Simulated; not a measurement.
# HgIr2: a trial structure relaxed, part 2 of 3

Aim: relax HgIr2 from this start, cadmium chloride type (R-3m, No. 166), and see where it ends.

DFT PBE, scalar-relativistic, plane waves, PAW.

## 3. Rough relaxation on the coarse mesh

Edit input.yaml of step 2 so:

```diff
@@ -22 +22,6 @@
   eigenvalues: true
+relax:
+  adjacent_minimum: "off"
+  f_tol: 0.04
+  max_steps: 70
+  cell: { stress_tol: 0.4 }
```

On the command line:

```bash
$ dft run input.yaml --threads 1 --pin off --max-ram 2560MiB --backend cpu --events-out ev --progress --plain --runs-dir out
```

Log:

```text
Warning: RAYON_NUM_THREADS=1 ignored (pool sized by the plan → 1); use --threads N
basis.fft_grid_basis auto: the FFT boxes are laid along the combinations [[1, 0, -1], [0, 1, -1], [0, 0, 1]] of the cell's own vectors, 3.450, 3.450 and 5.577 Å long. The dense box has 24×24×40 points. Along the cell's own vectors, as sized, it would have 40×40×40, 2.78 times as many. Of the 12 symmetry operations that the crystal satisfies within crystal.symmetry.tolerance (time reversal apart; of a slab, those that keep its plane) the dense box along the cell's own vectors carries 12, and the one as laid loses 8 of those. basis.fft_grid_basis: typed keeps the cell's own vectors: state it where this run's energies or levels are differenced outside the engine with another run's, or held beside a run that keeps those vectors.
Engine: dft, x86_64-unknown-linux-gnu
Pseudopotentials: kind: paw
Pseudopotential: Hg, paw, valence charge 20, recommended cutoff 420 eV (normal), Hg.paw
Pseudopotential: Ir, paw, valence charge 17, recommended cutoff 420 eV (normal), Ir.paw
Functional definition: PBE
  parameter kappa = 0.804
  parameter beta = 0.06672455060314922
  exchange = pbe_x(kappa = kappa, mu = beta*pi^2/3)
  correlation = pbe_c(beta = beta)
Crystal: 3 atoms, lattice volume = 53.690 Å³
Basis set: ecut = 420 eV, 1037 PW (Γ), FFT grids on a1−a3, a2−a3, a3, exchange–correlation on 48×48×80 points (8 copies of the dense FFT grid, shifted against one another)
Bands: 33, of which v1, the nominal top of the filled ones, is band 27 counted from 1 (26 counted from 0)
Symmetry: 12 space group operations
Space group: R-3m (ITA 166), of the structure as read, at distance tolerance 3.8e-5 Å
k-points: 32 of 216
Non-local potential: Hg, projectors of the file, l = 0: 3, l = 1: 2, l = 2: 2, l = 3: 1
Non-local potential: Ir, projectors of the file, l = 0: 3, l = 1: 2, l = 2: 2, l = 3: 1
PAW form: soft (Blöchl's): semilocal exchange-correlation on the pseudo side does not see the compensation charge
PAW one-centre angular grid: Hg, 590 points (default); XC on 64 Gauss nodes
PAW one-centre angular grid: Ir, 590 points (default); XC on 64 Gauss nodes
Initial density: superposition of atomic densities (neutral atoms: chi_scale 0, normalization atom), corrected by the library's trained network
Initial wavefunctions: pseudopotential atomic-orbital guess
Functional: x = pbe(κ = 0.804, μ = 0.2195149727645171), c = pbe(β = 0.06672455060314922)
SCF iter   1: F=—  HF=-37675.761346 eV  |F-HF|=—  |Δ(HF+E_count)|=         —  Δρ=1.27e-2  dr2=6.95e-2  ethr=1.77e-3  ⟨swp⟩=5.5  Hψ=4039  notcnv=0
preconditioner: auto → Kerker (q_TF=auto, 2.731 Å⁻¹)  [metal: Δε(μ)=0.030 eV  Ē_g=9.293 eV  σ=0.100 eV  W_gap=0.17  n_scr=22 (ndim 8)  ℏωp=27.8 eV  f_vac=0.000  D(μ)=4.55/eV (n_scr^D=60)]
SCF iter   2: F=—  HF=-37675.752766 eV  |F-HF|=—  |Δ(HF+E_count)|=   8.58e-3  Δρ=6.66e-3  dr2=2.70e-2  ethr=1.29e-4  ⟨swp⟩=1.0  Hψ=1312  notcnv=0
SCF iter   3: F=—  HF=-37675.747564 eV  |F-HF|=—  |Δ(HF+E_count)|=   5.20e-3  Δρ=9.10e-4  dr2=1.32e-3  ethr=5.01e-5  ⟨swp⟩=2.0  Hψ=1263  notcnv=0
SCF iter   4: F=—  HF=-37675.747309 eV  |F-HF|=—  |Δ(HF+E_count)|=   2.55e-4  Δρ=3.20e-4  dr2=1.19e-4  ethr=2.45e-6  ⟨swp⟩=2.0  Hψ=1279  notcnv=0
SCF iter   5: F=—  HF=-37675.747290 eV  |F-HF|=—  |Δ(HF+E_count)|=   1.92e-5  Δρ=1.05e-4  dr2=6.22e-6  ethr=2.21e-7  ⟨swp⟩=2.0  Hψ=1295  notcnv=0
SCF iter   6: F=—  HF=-37675.747299 eV  |F-HF|=—  |Δ(HF+E_count)|=   9.17e-6  Δρ=2.87e-5  dr2=5.41e-7  ethr=1.15e-8  ⟨swp⟩=2.2  Hψ=1357  notcnv=0
SCF iter   7: F=-37675.747299 eV  HF=-37675.747299 eV  |F-HF|=1.11e-8  |Δ(HF+E_count)|=   2.15e-7  Δρ=8.27e-6  dr2=4.45e-8  ethr=1.85e-10  ⟨swp⟩=8.7  Hψ=4214  notcnv=0
SCF 1 converged in 7 iterations: F = -37675.747299 eV  dr2 = 4.45e-8
relax step   1: F+E_penalty+E_count = -37675.74729898 eV  Δ(F+E_penalty+E_count) = +0.000e0 eV  max|allowed force component| = 8.721e0 eV/Å  Δτ_max = 0.0000 Å  P = +47.678 GPa  Ω = 53.690 Å³  (7 SCF iters, dr2 threshold 1.00e-7 eV, accepted)
Crystal: 3 atoms, lattice volume = 56.961 Å³
Basis set: ecut = 420 eV, 1091 PW (Γ), FFT grids on a1−a3, a2−a3, a3, exchange–correlation on 48×48×80 points (8 copies of the dense FFT grid, shifted against one another)
Initial density: handed on by an earlier stage of this run
Initial wavefunctions: those handed on with the density
iter 1 solved again at ethr=7.30e-4 eV; its pass at ethr=3.10e-3 eV (dr2=3.94e-1 eV) is discarded
SCF iter   1: F=—  HF=-37678.965682 eV  |F-HF|=—  |Δ(HF+E_count)|=         —  Δρ=3.33e-2  dr2=3.96e-1  ethr=7.30e-4  ⟨swp⟩=1.0  Hψ=4880  notcnv=0
preconditioner: auto → Kerker (q_TF=auto, 2.704 Å⁻¹)  [metal: Δε(μ)=0.009 eV  Ē_g=8.474 eV  σ=0.100 eV  W_gap=0.05  n_scr=22 (ndim 8)  ℏωp=26.9 eV  f_vac=0.000  D(μ)=5.89/eV (n_scr^D=84)]
SCF iter   2: F=—  HF=-37678.908983 eV  |F-HF|=—  |Δ(HF+E_count)|=   5.67e-2  Δρ=1.75e-2  dr2=1.34e-1  ethr=7.30e-4  ⟨swp⟩=1.8  Hψ=1092  notcnv=0
SCF iter   3: F=—  HF=-37678.883762 eV  |F-HF|=—  |Δ(HF+E_count)|=   2.52e-2  Δρ=2.13e-3  dr2=6.23e-3  ethr=2.48e-4  ⟨swp⟩=2.1  Hψ=1696  notcnv=0  defer=1
SCF iter   4: F=—  HF=-37678.882807 eV  |F-HF|=—  |Δ(HF+E_count)|=   9.56e-4  Δρ=6.27e-4  dr2=6.10e-4  ethr=1.15e-5  ⟨swp⟩=1.4  Hψ=1309  notcnv=0  defer=1
SCF iter   5: F=—  HF=-37678.882707 eV  |F-HF|=—  |Δ(HF+E_count)|=   9.96e-5  Δρ=2.01e-4  dr2=1.97e-5  ethr=1.13e-6  ⟨swp⟩=2.0  Hψ=1368  notcnv=0  defer=1
SCF iter   6: F=—  HF=-37678.882702 eV  |F-HF|=—  |Δ(HF+E_count)|=   4.75e-6  Δρ=5.30e-5  dr2=1.93e-6  ethr=3.65e-8  ⟨swp⟩=2.3  Hψ=1500  notcnv=0  defer=1
SCF iter   7: F=-37678.882703 eV  HF=-37678.882703 eV  |F-HF|=2.03e-8  |Δ(HF+E_count)|=   5.99e-7  Δρ=1.42e-5  dr2=1.46e-7  ethr=5.56e-10  ⟨swp⟩=7.1  Hψ=4165  notcnv=0
SCF 2 converged in 7 iterations: F = -37678.882703 eV  dr2 = 1.46e-7
relax step   2: F+E_penalty+E_count = -37678.88270293 eV  Δ(F+E_penalty+E_count) = -3.135e0 eV  max|allowed force component| = 5.021e0 eV/Å  Δτ_max = 0.1949 Å  P = +6.656 GPa  Ω = 56.961 Å³  energy of the carried Pulay correction = -1.443e-3 eV  (7 SCF iters, dr2 threshold 3.00e-7 eV, accepted)
Crystal: 3 atoms, lattice volume = 55.100 Å³
Basis set: ecut = 420 eV, 1073 PW (Γ), FFT grids on a1−a3, a2−a3, a3, exchange–correlation on 48×48×80 points (8 copies of the dense FFT grid, shifted against one another)
iter 1 solved again at ethr=7.47e-4 eV; its pass at ethr=3.10e-3 eV (dr2=4.03e-1 eV) is discarded
SCF iter   1: F=—  HF=-37680.680057 eV  |F-HF|=—  |Δ(HF+E_count)|=         —  Δρ=3.55e-2  dr2=4.03e-1  ethr=7.47e-4  ⟨swp⟩=1.0  Hψ=5112  notcnv=0
preconditioner: auto → Kerker (q_TF=auto, 2.719 Å⁻¹)  [metal: Δε(μ)=0.034 eV  Ē_g=8.607 eV  σ=0.100 eV  W_gap=0.19  n_scr=22 (ndim 8)  ℏωp=27.4 eV  f_vac=0.000  D(μ)=4.38/eV (n_scr^D=42)]
SCF iter   2: F=—  HF=-37680.622627 eV  |F-HF|=—  |Δ(HF+E_count)|=   5.74e-2  Δρ=1.86e-2  dr2=1.53e-1  ethr=7.47e-4  ⟨swp⟩=1.0  Hψ=1056  notcnv=0
SCF iter   3: F=—  HF=-37680.590935 eV  |F-HF|=—  |Δ(HF+E_count)|=   3.17e-2  Δρ=2.19e-3  dr2=6.78e-3  ethr=2.83e-4  ⟨swp⟩=2.0  Hψ=1523  notcnv=0
SCF iter   4: F=—  HF=-37680.589690 eV  |F-HF|=—  |Δ(HF+E_count)|=   1.24e-3  Δρ=6.60e-4  dr2=6.16e-4  ethr=1.26e-5  ⟨swp⟩=1.8  Hψ=1147  notcnv=0
SCF iter   5: F=—  HF=-37680.589598 eV  |F-HF|=—  |Δ(HF+E_count)|=   9.25e-5  Δρ=2.01e-4  dr2=1.96e-5  ethr=1.14e-6  ⟨swp⟩=2.0  Hψ=1309  notcnv=0
SCF iter   6: F=—  HF=-37680.589604 eV  |F-HF|=—  |Δ(HF+E_count)|=   6.15e-6  Δρ=5.43e-5  dr2=1.44e-6  ethr=3.63e-8  ⟨swp⟩=2.1  Hψ=1423  notcnv=0
SCF iter   7: F=-37680.589605 eV  HF=-37680.589605 eV  |F-HF|=5.47e-9  |Δ(HF+E_count)|=   5.14e-7  Δρ=1.20e-5  dr2=9.17e-8  ethr=5.56e-10  ⟨swp⟩=5.4  Hψ=4105  notcnv=0
SCF 3 converged in 7 iterations: F = -37680.589605 eV  dr2 = 9.17e-8
relax step   3: F+E_penalty+E_count = -37680.58960465 eV  Δ(F+E_penalty+E_count) = -1.707e0 eV  max|allowed force component| = 3.617e0 eV/Å  Δτ_max = 0.1947 Å  P = +1.563 GPa  Ω = 55.100 Å³  energy of the carried Pulay correction = -6.324e-4 eV  (7 SCF iters, dr2 threshold 3.00e-7 eV, accepted)
[... from here on, the SCF cycles and remarks between the steps are left out ...]
relax step   4: F+E_penalty+E_count = -37681.30967703 eV  Δ(F+E_penalty+E_count) = -7.201e-1 eV  max|allowed force component| = 4.559e-1 eV/Å  Δτ_max = 0.1949 Å  P = +11.501 GPa  Ω = 53.507 Å³  energy of the carried Pulay correction = +8.363e-5 eV  (7 SCF iters, dr2 threshold 3.00e-7 eV, accepted)
relax step   5: F+E_penalty+E_count = -37681.45565222 eV  Δ(F+E_penalty+E_count) = -1.460e-1 eV  max|allowed force component| = 4.888e-2 eV/Å  Δτ_max = 0.0009 Å  P = -0.151 GPa  Ω = 56.347 Å³  energy of the carried Pulay correction = -1.179e-3 eV  (6 SCF iters, dr2 threshold 3.00e-7 eV, accepted)
relax step   6: F+E_penalty+E_count = -37681.46477064 eV  Δ(F+E_penalty+E_count) = -9.118e-3 eV  max|allowed force component| = 7.557e-2 eV/Å  Δτ_max = 0.0068 Å  P = -1.385 GPa  Ω = 56.765 Å³  energy of the carried Pulay correction = -1.359e-3 eV  (6 SCF iters, dr2 threshold 3.00e-7 eV, accepted)
relax step   7: F+E_penalty+E_count = -37681.48294508 eV  Δ(F+E_penalty+E_count) = -1.817e-2 eV  max|allowed force component| = 2.373e-1 eV/Å  Δτ_max = 0.0006 Å  P = -2.255 GPa  Ω = 56.711 Å³  energy of the carried Pulay correction = -1.336e-3 eV  (6 SCF iters, dr2 threshold 3.00e-7 eV, accepted)
relax step   8: F+E_penalty+E_count = -37681.51207357 eV  Δ(F+E_penalty+E_count) = -2.913e-2 eV  max|allowed force component| = 2.942e-1 eV/Å  Δτ_max = 0.0075 Å  P = -3.159 GPa  Ω = 56.424 Å³  energy of the carried Pulay correction = -1.212e-3 eV  (6 SCF iters, dr2 threshold 3.00e-7 eV, accepted)
relax step   9: F+E_penalty+E_count = -37681.56221336 eV  Δ(F+E_penalty+E_count) = -5.014e-2 eV  max|allowed force component| = 4.050e-1 eV/Å  Δτ_max = 0.0093 Å  P = -4.327 GPa  Ω = 55.978 Å³  energy of the carried Pulay correction = -1.018e-3 eV  (6 SCF iters, dr2 threshold 3.00e-7 eV, accepted)
relax step  10: F+E_penalty+E_count = -37681.93551628 eV  Δ(F+E_penalty+E_count) = -3.733e-1 eV  max|allowed force component| = 7.987e-2 eV/Å  Δτ_max = 0.0521 Å  P = -5.897 GPa  Ω = 53.187 Å³  energy of the carried Pulay correction = +2.298e-4 eV  (7 SCF iters, dr2 threshold 3.00e-7 eV, accepted)
relax step  11: F+E_penalty+E_count = -37682.22384984 eV  Δ(F+E_penalty+E_count) = -2.883e-1 eV  max|allowed force component| = 1.196e0 eV/Å  Δτ_max = 0.0572 Å  P = +0.509 GPa  Ω = 49.105 Å³  energy of the carried Pulay correction = +2.178e-3 eV  (7 SCF iters, dr2 threshold 3.00e-7 eV, accepted)
relax step  12: F+E_penalty+E_count = -37682.37351396 eV  Δ(F+E_penalty+E_count) = -1.497e-1 eV  max|allowed force component| = 3.318e-1 eV/Å  Δτ_max = 0.0506 Å  P = +1.040 GPa  Ω = 48.272 Å³  energy of the carried Pulay correction = +2.595e-3 eV  (6 SCF iters, dr2 threshold 3.00e-7 eV, accepted)
relax step  13: F+E_penalty+E_count = -37682.37532907 eV  Δ(F+E_penalty+E_count) = -1.815e-3 eV  max|allowed force component| = 2.653e-1 eV/Å  Δτ_max = 0.0147 Å  P = -1.393 GPa  Ω = 48.576 Å³  energy of the carried Pulay correction = +2.442e-3 eV  (6 SCF iters, dr2 threshold 3.00e-7 eV, accepted)
relax step  14: F+E_penalty+E_count = -37682.37681307 eV  Δ(F+E_penalty+E_count) = -1.484e-3 eV  max|allowed force component| = 1.056e-1 eV/Å  Δτ_max = 0.0073 Å  P = +1.255 GPa  Ω = 48.370 Å³  energy of the carried Pulay correction = +2.545e-3 eV  (6 SCF iters, dr2 threshold 3.00e-7 eV, accepted)
relax step  15: F+E_penalty+E_count = -37682.37871823 eV  Δ(F+E_penalty+E_count) = -1.905e-3 eV  max|allowed force component| = 2.208e-3 eV/Å  Δτ_max = 0.0014 Å  P = +0.018 GPa  Ω = 48.466 Å³  energy of the carried Pulay correction = +2.497e-3 eV  (6 SCF iters, dr2 threshold 3.00e-7 eV, accepted)
relax step  16: F+E_penalty+E_count = -37682.56476188 eV  Δ(F+E_penalty+E_count) = -1.860e-1 eV  max|allowed force component| = 5.180e-3 eV/Å  Δτ_max = 0.0000 Å  P = +5.272 GPa  Ω = 48.466 Å³  stress off target by 1.49e1 GPa  SCF on the basis re-selected at this cell (its energy is not comparable with the rows above)  (7 SCF iters)
relax step  17: F+E_penalty+E_count = -37682.65674707 eV  Δ(F+E_penalty+E_count) = -9.199e-2 eV  max|allowed force component| = 1.655e-2 eV/Å  Δτ_max = 0.0094 Å  P = +2.112 GPa  Ω = 49.036 Å³  energy of the carried Pulay correction = -3.119e-4 eV  (6 SCF iters, dr2 threshold 3.00e-7 eV, accepted)
relax step  18: F+E_penalty+E_count = -37682.70001893 eV  Δ(F+E_penalty+E_count) = -4.327e-2 eV  max|allowed force component| = 3.546e-2 eV/Å  Δτ_max = 0.0069 Å  P = +1.835 GPa  Ω = 49.086 Å³  energy of the carried Pulay correction = -4.101e-4 eV  (6 SCF iters, dr2 threshold 3.00e-7 eV, accepted)
relax step  19: F+E_penalty+E_count = -37682.70419368 eV  Δ(F+E_penalty+E_count) = -4.175e-3 eV  max|allowed force component| = 6.644e-3 eV/Å  Δτ_max = 0.0070 Å  P = -0.308 GPa  Ω = 49.670 Å³  energy of the carried Pulay correction = -6.829e-4 eV  (6 SCF iters, dr2 threshold 3.00e-7 eV, accepted)
relax step  20: F+E_penalty+E_count = -37682.70462140 eV  Δ(F+E_penalty+E_count) = -4.277e-4 eV  max|allowed force component| = 6.558e-3 eV/Å  Δτ_max = 0.0004 Å  P = -0.024 GPa  Ω = 49.614 Å³  energy of the carried Pulay correction = -6.662e-4 eV  (6 SCF iters, dr2 threshold 3.00e-7 eV, accepted)
Basis set: ecut = 420 eV, 989 PW (Γ), FFT grids on a1−a3, a2−a3, a3, exchange–correlation on 40×40×100 points (8 copies of the dense FFT grid, shifted against one another)
iter 1 solved again at ethr=2.27e-8 eV; its pass at ethr=3.10e-3 eV (dr2=1.22e-5 eV) is discarded
SCF iter   1: F=—  HF=-37682.704938 eV  |F-HF|=—  |Δ(HF+E_count)|=         —  Δρ=4.56e-4  dr2=3.25e-6  ethr=2.27e-8  ⟨swp⟩=3.0  Hψ=6298  notcnv=0
preconditioner: auto → Kerker (q_TF=auto, 2.767 Å⁻¹)  [metal: Δε(μ)=0.016 eV  Ē_g=9.419 eV  σ=0.100 eV  W_gap=0.09  n_scr=18 (ndim 8)  ℏωp=28.9 eV  f_vac=0.000  D(μ)=6.23/eV (n_scr^D=94)]
SCF iter   2: F=—  HF=-37682.705114 eV  |F-HF|=—  |Δ(HF+E_count)|=   1.76e-4  Δρ=2.33e-4  dr2=8.54e-7  ethr=6.02e-9  ⟨swp⟩=1.0  Hψ=1056  notcnv=0
SCF iter   3: F=—  HF=-37682.705168 eV  |F-HF|=—  |Δ(HF+E_count)|=   5.30e-5  Δρ=4.44e-6  dr2=2.96e-9  ethr=1.58e-9  ⟨swp⟩=2.2  Hψ=1316  notcnv=0
iter 4 did not close the SCF: its close was put off for the readings that it lacked (scf_convergence_deferred on its scf_iter line)
SCF iter   4: F=-37682.705168 eV  HF=-37682.705168 eV  |F-HF|=1.75e-10  |Δ(HF+E_count)|=   4.39e-9  Δρ=1.31e-6  dr2=5.38e-10  ethr=5.48e-12  ⟨swp⟩=2.2  Hψ=1697  notcnv=0
iter 5 did not close the SCF: its close was put off for the readings that it lacked (scf_convergence_deferred on its scf_iter line)
SCF iter   5: F=-37682.705168 eV  HF=-37682.705168 eV  |F-HF|=2.91e-11  |Δ(HF+E_count)|=  4.51e-10  Δρ=1.50e-7  dr2=3.86e-11  ethr=1.00e-12  ⟨swp⟩=1.1  Hψ=1058  notcnv=0
SCF iter   6: F=-37682.705168 eV  HF=-37682.705168 eV  |F-HF|=0.00e0  |Δ(HF+E_count)|=  7.28e-12  Δρ=4.92e-8  dr2=3.39e-12  ethr=1.00e-12  ⟨swp⟩=2.1  Hψ=2441  notcnv=0
SCF 21 converged in 6 iterations: F = -37682.705168 eV  dr2 = 3.39e-12
relax step  21: F+E_penalty+E_count = -37682.70516753 eV  Δ(F+E_penalty+E_count) = -5.461e-4 eV  max|allowed force component| = 6.689e-3 eV/Å  Δτ_max = 0.0000 Å  P = -0.000 GPa  Ω = 49.614 Å³  stress off target by 5.03e-2 GPa  SCF on the basis re-selected at this cell (its energy is not comparable with the rows above)  (6 SCF iters)
basis re-selected at this cell: Δ(F+E_penalty+E_count) = -5.461e-4 eV, ΔP = +0.024 GPa vs the last step (what re-selecting the basis moved, of the pressure what is left beyond the Pulay correction that the steps carried, after the strain that the cell walked since its last selection, with what the two solves' SCF thresholds leave and, on support functions, any second-order correction that the steps lacked; it is no measure of the basis error at this ecutwfc). The dense FFT grid was sized anew with the basis: this SCF ran on 20×20×50 points, the steps before it on 20×20×48, so part of this shift can come from that change (see relax.cell in the input reference). This SCF's stress stands 5.03e-2 GPa from its target on what of the cell is left free (relax.cell.stress_tol is 4.00e-1 GPa) and its largest allowed force component is 6.69e-3 eV/Å (relax.f_tol is 4.00e-2 eV/Å): within both
SCF converged after 6 iterations
Free energy (F): -37682.705168 eV
Harris-Foulkes:  -37682.705168 eV  (|F-HF|=0.00e0)
Internal energy: -37682.673992 eV  (E = F + TS)
E sigma→0 (E₀):  -37682.689580 eV
Entropy (-TS):   -0.031175 eV (-10.392 meV/atom)
Fermi energy:    21.890680 eV
--- Per-component energies (eV) ---
  E_band       = -539.045857
  E_kinetic    = 1847.983262
  E_local      = -4487.868668  (includes V_loc(G=0)·N_el)
  E_nonlocal   = 217.487475
  E_hartree    = 1823.883825
  E_xc         = -755.614497
  E_vxc        = -861.581295  (∫ρ·V_xc dr)
  E_paw        = -28390.168035  (= ΣΔE_a)
  E_vpaw       = -902.835359  (= ΣTr[D̂ρ^β])
  E_aug_tail   = 0.001060  (compensation charges beyond the density's cutoff)
  E_ewald      = -7938.378415
  E_smearing   = -0.031175  (= −TS)
  E_closure    = 0.000000  (closes the sum)
  Σ components = -37682.705168   (vs F -37682.705168, Δ=0.00e0)
--- Forces (eV/Å), atoms counted from 1 ---
  atom   1  Hg     0.00000000     0.00000000     0.00000000
  atom   2  Ir     0.00000000     0.00000000     0.00668884
  atom   3  Ir    -0.00000000    -0.00000000    -0.00668884
  max |Σ_I F_I| component: 1.73e-18 eV/Å
--- Stress (GPa, compression-positive) ---
       -0.025384       0.000000       0.000000
        0.000000      -0.025384       0.000000
        0.000000       0.000000       0.050308
  P = ⅓ Tr σ = -0.0002 GPa (-0.002 kbar)
--- Band table (eV; the first three rows and the last of 32) ---
  k-point 0: bands = ["-93.6095", "-70.4639", "-70.4214", "-42.0326", "-42.0326", "-42.0111", "-27.5528", "-27.1659", "-27.1659", "-27.1138", "-27.0817", "-27.0817", "11.0333", "12.5509", "13.8784", "13.8784", "14.7493", "15.2642", "15.2642", "15.6030", "17.9515", "18.7306", "18.7306", "18.8829", "18.8829", "19.3483", "20.8945", "20.8945", "22.1355", "22.1355", "28.4167", "31.0206", "35.1844"]
  k-point 1: bands = ["-93.6079", "-70.4558", "-70.4183", "-42.0676", "-42.0416", "-42.0072", "-27.5285", "-27.2847", "-27.1953", "-27.1641", "-27.0985", "-27.0978", "11.9049", "13.1051", "13.7112", "14.3601", "14.3932", "15.1576", "15.6900", "15.8390", "17.6592", "18.3748", "19.0229", "19.1514", "19.1853", "19.4686", "20.8723", "21.1076", "22.2228", "22.4415", "29.2103", "31.4565", "34.1598"]
  k-point 2: bands = ["-93.6046", "-70.4380", "-70.4135", "-42.1372", "-42.0595", "-41.9993", "-27.5188", "-27.4732", "-27.2737", "-27.2516", "-27.1319", "-27.1276", "12.4555", "13.4002", "14.1012", "14.9397", "15.1569", "15.4664", "16.0059", "16.5210", "16.7663", "18.9185", "19.0985", "19.2538", "20.3846", "21.0757", "21.9242", "22.2931", "22.5164", "22.9553", "27.7967", "30.8772", "31.1429"]
  k-point 31: bands = ["-93.6095", "-70.4639", "-70.4214", "-42.0326", "-42.0326", "-42.0111", "-27.5520", "-27.1659", "-27.1659", "-27.1145", "-27.0817", "-27.0817", "11.3281", "12.7823", "13.3794", "13.8810", "13.8810", "15.2561", "15.2561", "15.7221", "18.5311", "18.8006", "18.8006", "18.8585", "18.8585", "20.7292", "20.7821", "20.7821", "22.2097", "22.2097", "24.9926", "33.9124", "35.8143"]
--- Relaxed structure (19 steps of the walk, 19 accepted, 2 SCFs on fresh bases) ---
  F+E_penalty+E_count = -37682.70516753 eV   max|allowed force component| = 6.689e-3 eV/Å   (the final SCF, on the basis selected at the relaxed cell)
  cell:  # Å, volume = 49.6138 Å³
    - [1.4219136276635065, 0.8209422157185854, 7.0837919874981035]
    - [-1.4219136276635065, 0.8209422157185854, 7.0837919874981035]
    - [3.0949787465372196e-33, -1.6418844313691827, 7.0837919875059825]
  atoms:
    - { symbol: Hg, position: [4.000515599348115e-19, 4.000515599348122e-19, 4.0005155994907964e-19] }
    - { symbol: Ir, position: [0.7839947834275063, 0.7839947834275063, 0.7839947834275063] }
    - { symbol: Ir, position: [0.21600521657249366, 0.21600521657249366, 0.2160052165724936] }
```

It took 33 s on 1 thread of AMD EPYC 9B14 (Zen 4), shared host; peak memory 0.43 GiB.

The steps of the relaxation:

| step | E - E(step 1) (eV/cell) | largest force component (eV/Å) | pressure (GPa) | volume (Å³) |
| --- | --- | --- | --- | --- |
| 1 | 0.0000 | 8.7207 | 47.68 | 53.69 |
| 2 | -3.1354 | 5.0209 | 6.66 | 56.96 |
| 3 | -4.8423 | 3.6169 | 1.56 | 55.10 |
| 4 | -5.5624 | 0.4559 | 11.50 | 53.51 |
| 5 | -5.7084 | 0.0489 | -0.15 | 56.35 |
| 6 | -5.7175 | 0.0756 | -1.38 | 56.76 |
| 7 | -5.7356 | 0.2373 | -2.25 | 56.71 |
| 8 | -5.7648 | 0.2942 | -3.16 | 56.42 |
| 9 | -5.8149 | 0.4050 | -4.33 | 55.98 |
| 10 | -6.1882 | 0.0799 | -5.90 | 53.19 |
| 11 | -6.4766 | 1.1964 | 0.51 | 49.11 |
| 12 | -6.6262 | 0.3318 | 1.04 | 48.27 |
| 13 | -6.6280 | 0.2653 | -1.39 | 48.58 |
| 14 | -6.6295 | 0.1056 | 1.25 | 48.37 |
| 15 | -6.6314 | 0.0022 | 0.02 | 48.47 |
| 16 | -6.8175 | 0.0052 | 5.27 | 48.47 |
| 17 | -6.9094 | 0.0165 | 2.11 | 49.04 |
| 18 | -6.9527 | 0.0355 | 1.83 | 49.09 |
| 19 | -6.9569 | 0.0066 | -0.31 | 49.67 |
| 20 | -6.9573 | 0.0066 | -0.02 | 49.61 |
| 21 | -6.9579 | 0.0067 | 0.00 | 49.61 |

Step 1 is the start. Steps 16, 21 each repeat the geometry before them on a plane-wave basis chosen anew, so the energy can jump there without any move.

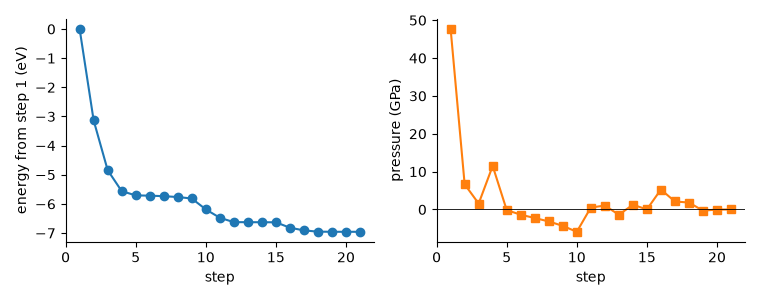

Energy and pressure along the relaxation.

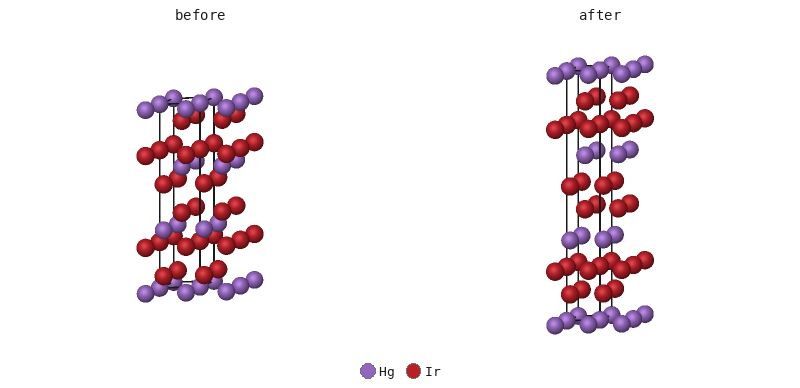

Before and after, at one scale.

Lengths and angles in the start's conventional setting:

|  | before | after | change |
| --- | --- | --- | --- |
| a (Å) | 3.450 | 2.844 | -17.6 % |
| b (Å) | 3.450 | 2.844 | -17.6 % |
| c (Å) | 15.629 | 21.251 | +36.0 % |
| volume (Å³/atom) | 17.90 | 16.54 | -7.6 % |
| shortest distance (Å) | 2.380 | 2.663 | +11.9 % |
| space group (0.01 Å) | R-3m | R-3m | same |

Forces and stress were held to the start's 12 operations: a distortion of lower symmetry was not tested.

(Part 2 of 3 ends here.)
